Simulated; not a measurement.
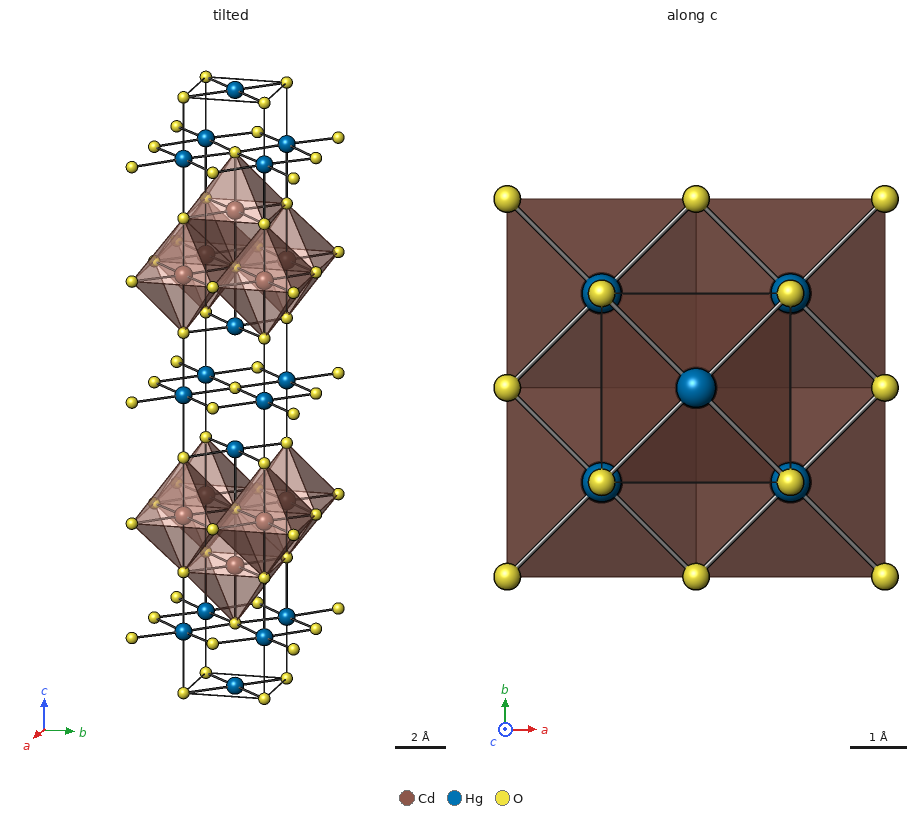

Polyhedral drawing of the structure, looking slightly off an axis and along the c axis. Atoms at the boundary of the conventional unit cell (the box) are drawn once for each face, edge or corner they touch. Some neighbours outside the box are added.

Cd2Hg3O5, space group I4/mmm (No. 139), a = 3.399 Å, b = 3.399 Å, c = 24.954 Å, α = 90.00°, β = 90.00°, γ = 90.00°. Provenance: a structure type filled with these elements by a generator (whether the compound takes this form wasn't checked). Earlier steps of the study, as a rule a relaxation of our own, may have changed the cell and positions, so they can lie some per cent off the listed ones. It was run through an electronic-structure code as a DFT input.

This one geometry was computed with an electronic-structure code (DFT, plane waves, PAW) at three levels of theory: LDA, PBE and r2SCAN.

Which level gives the highest pressure at this volume, and what does that say about its equilibrium volume?

Highest: PBE (0.0 GPa), which points to the largest equilibrium volume. Lowest, with the smallest volume: LDA (-10.9 GPa). Levels within 0.5 GPa of each other can't be told apart.

How does the band gap change with the level of theory?

All levels give a metal, though semilocal functionals underestimate gaps and can close a small one.

Collect the results in a table.

| level | cutoff (eV) | k-mesh of the run's cell | gap (eV) | pressure (GPa) |
| --- | --- | --- | --- | --- |
| LDA | 420 | 16×16×16 | metal | -10.9 |
| PBE | 420 | 16×16×16 | metal | 0.0 |
| r2SCAN | 500 | 16×16×16 | metal | -5.0 |

Gaps are taken on the k-mesh, the band path or extra points of each run.

Wall time of the runs with 10 atoms in the input: PBE single point, 2.7 min; LDA single point, 2.9 min; r2SCAN single point, 5.5 min. They ran on 4 threads of Arm Neoverse V2. Launch command: `dft run input.yaml --threads 4 --pin off --max-ram 8192MiB --backend cpu --events-out ev --progress --plain --runs-dir out`. The times give a sense of scale, and aren't a controlled comparison. The hosts were shared, and the program was a development build.
